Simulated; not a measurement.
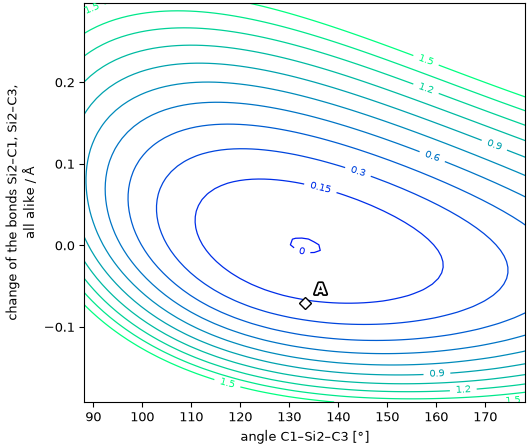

C₂H₆Si₂, SMILES C#[Si]C[SiH3]. First axis: angle C1–Si2–C3. Second axis: change of the bonds Si2–C1, Si2–C3, all alike. Nothing is relaxed (all other coordinates rigid). The scan uses a 9 × 9 grid. Points are written as (first, second). All energies are given in eV relative to the lowest grid point. Method: RKS PBE0-D4/def2-TZVP.

The picture shows contour lines labelled in eV (none above 1.5), the point A. Between grid points the surface is interpolated.

Which way does the force act at A, and how strong is it?

A, at (133.2°, −0.070 Å), is not a stationary point. The computed force is 0.005 eV for each degree towards larger values of angle C1–Si2–C3 and 5.1 eV for each Å towards larger values of the second coordinate.

The run behind this (10 atoms in its input) took 13 min of wall time on one thread of Arm Neoverse V1. The host was shared, so the time is rough. The program was a development build.
